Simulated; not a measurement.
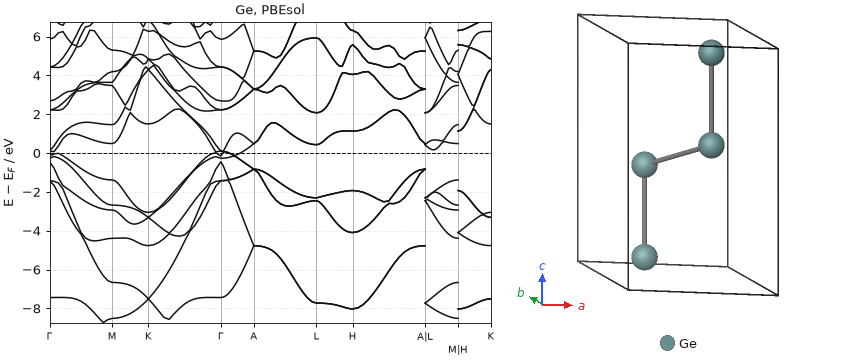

Band structure, beside the structure. Energies are counted from the Fermi level.

Input of the run:

```
crystal:
  lattice:
    - [4.0577565935, 0.0, 0.0]
    - [-2.0288782967, 3.5141202923, 0.0]
    - [0.0, 0.0, 6.6920354545]
  atoms:
    - { symbol: Ge, position: [0.3333333333, 0.6666666667, 0.062792535] }
    - { symbol: Ge, position: [0.6666666667, 0.3333333333, 0.562792535] }
    - { symbol: Ge, position: [0.3333333333, 0.6666666667, 0.437207465] }
    - { symbol: Ge, position: [0.6666666667, 0.3333333333, 0.937207465] }
basis:
  ecutwfc: 420
kpoints:
  mp_grid: { grid: [12, 12, 8] }
  band_path:
    path:
      - [[0.0, 0.0, 0.0], [0.5, 0.0, 0.0], [0.33333333, 0.33333333, 0.0], [0.0, 0.0, 0.0], [0.0, 0.0, 0.5], [0.5, 0.0, 0.5], [0.33333333, 0.33333333, 0.5], [0.0, 0.0, 0.5]]
      - [[0.5, 0.0, 0.5], [0.5, 0.0, 0.0]]
      - [[0.33333333, 0.33333333, 0.5], [0.33333333, 0.33333333, 0.0]]
    npoints: 14
hamiltonian:
  xc: pbesol
scf:
  occupations: { method: gaussian, width: 0.1 }
  n_extra_bands: 10
output:
  forces: true
  stress: true
  eigenvalues: true
  populations: true
  dos: { projected: true, de: 0.02, nscf_kmesh: { grid: [15, 15, 10] } }
  bader: true
  write_density: true
  write_potential: true
  elf: true
  volumetric_format: npy
```

Command:
```bash
dft run input.yaml --threads 1 --pin off --max-ram 2560MiB --backend cpu --events-out ev --progress --plain --runs-dir out
```

### Metal, semiconductor or insulator?

A metal: bands cross the Fermi level along this path.

### By band count a gap could open at this filling. What closes it?

The last band that the electron count would fill rises to 0.07 eV above the Fermi level between Γ and A, leaving holes there, and the next band dips to 0.12 eV below it between Γ and A, holding electrons: an overlap of 0.19 eV, small enough to call it a semimetal.

### Which levels at Γ lie nearest to the Fermi level?

At Γ the nearest levels lie 0.14 eV below and 0.10 eV above the Fermi level.

The structure is an invented one, so it need not be a known or stable phase.

Run time: the PBEsol single point behind this (4 atoms in its input) took 99 s of wall time on one thread of Arm Neoverse V1, with a peak memory of 0.6 GiB. The host was shared with other jobs. The program was a development build.
